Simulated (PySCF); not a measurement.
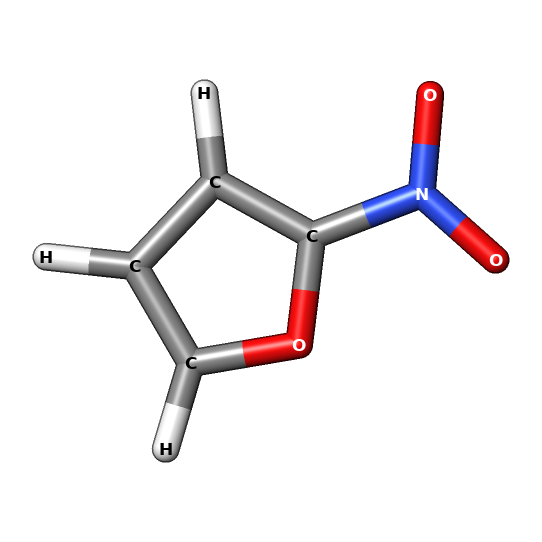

The picture shows a molecular structure as a stick model. Every bond is drawn as one stick, whatever its order.

Computed geometry: PBE0-D3(BJ)/def2-SVP optimisation. No frequency run is at hand to confirm it as a minimum.

Identify the structure.

It has 11 atoms: 4 carbon, 3 hydrogen, 1 nitrogen and 3 oxygen (C4H3NO3). As SMILES it reads `O=[N+]([O-])c1ccco1`. Independent rings (smallest set): 1 of 5 members, 1 of them aromatic. The point group is Cs. All atoms lie on one plane. Coordination: 1 N trigonal planar; 4 C trigonal planar; 1 O bent.

More results for the same structure follow; atom numbers are the same in all pictures, views and colours differ.

Electronic properties

No frequency run is at hand to confirm it as a minimum. Properties computed with CAM-B3LYP/def2-SVPD in acetone (IEF-PCM) (PySCF 2.14.0). Excitations: vertical, linear response.

Give the HOMO energy (Kohn–Sham orbital) at this level.

Answer. −8.89 eV.

What is the LUMO energy (Kohn–Sham orbital)?

Answer. −1.73 eV.

Estimate the dipole moment.

Answer. 6.77 D.

What is the mean static polarisability?

Answer. 92.9 bohr³.

NMR shielding

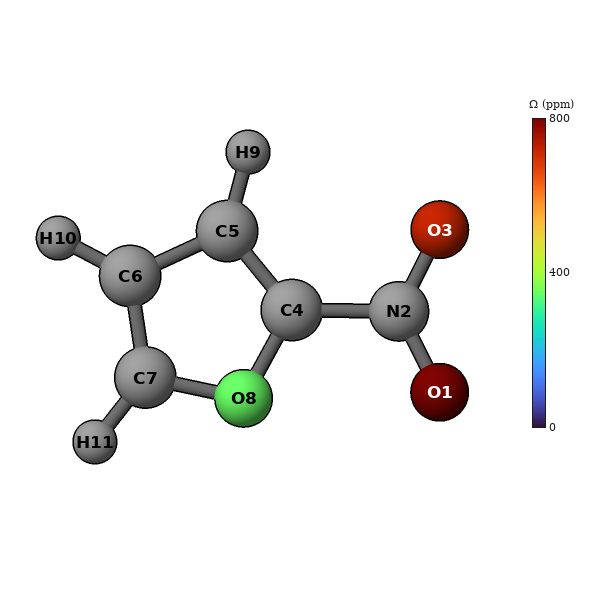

The O atoms are coloured by the span of their shielding tensor. No frequency run is at hand to confirm it as a minimum. Properties computed with GIAO ωB97X-D/pcSseg-1 NMR shielding, non-relativistic, IEF-PCM chloroform (PySCF 2.14.0). Principal shieldings σ11 ≤ σ22 ≤ σ33, span Ω = σ33 − σ11, skew κ = 3(σiso − σ22)/Ω.

Which O atom has the most anisotropic shielding?

Answer. O1, with a span of 794 ppm.

Give the shielding tensors of the O atoms.

```tsv
atom	σ11	σ22	σ33	σiso	Ω	κ
O1	−598.5	−406.3	195.4	−269.8	793.9	0.52
O3	−544.0	−396.5	173.5	−255.7	717.5	0.59
O8	−104.8	−14.6	242.9	41.2	347.7	0.48
```

Shieldings and span in ppm.

Bond orders

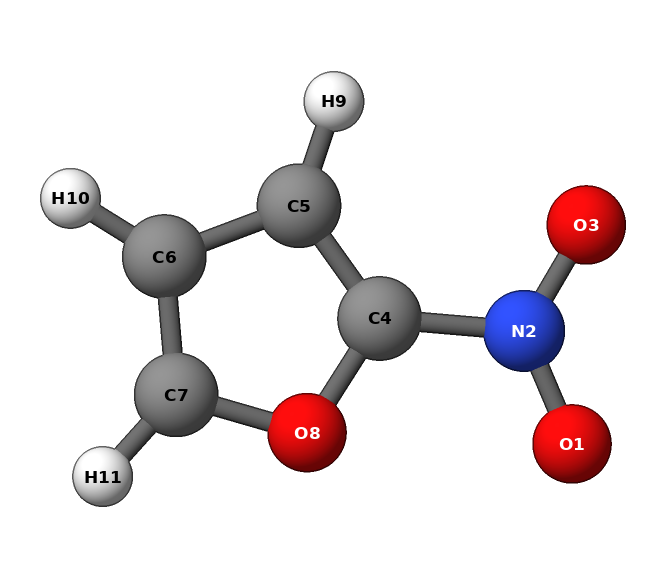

Every bond is drawn as one stick. No frequency run is at hand to confirm it as a minimum. Level of theory: PBE0/pcSseg-1 in acetone (IEF-PCM) (PySCF 2.14.0).

Which bond has the lowest Mayer bond order?

Answer. N2–C4, 0.80, at 1.431 Å.

List the Mayer bond orders of O1–N2, N2–O3, N2–C4, C4–C5, C4–O8, C5–C6, C5–H9, C6–C7, C6–H10, C7–O8, C7–H11.

```csv
bond,Mayer order,length (Å)
O1–N2,1.54,1.209
N2–O3,1.57,1.214
N2–C4,0.80,1.431
C4–C5,1.50,1.365
C4–O8,1.06,1.337
C5–C6,1.28,1.423
C5–H9,0.97,1.086
C6–C7,1.55,1.369
C6–H10,0.98,1.088
C7–O8,1.10,1.343
C7–H11,0.97,1.087
```

Wall times with 11 atoms in the input: PBE0/pcSseg-1 NMR shielding, 14 s; wB97X-D/pcSseg-1 NMR shielding, 16 s; TDDFT CAM-B3LYP/def2-SVPD, 28 s; PBE0-D3(BJ)/def2-SVP geometry optimisation, 46 s. They ran on one thread (processor not recorded). This isn't a like-for-like benchmark.
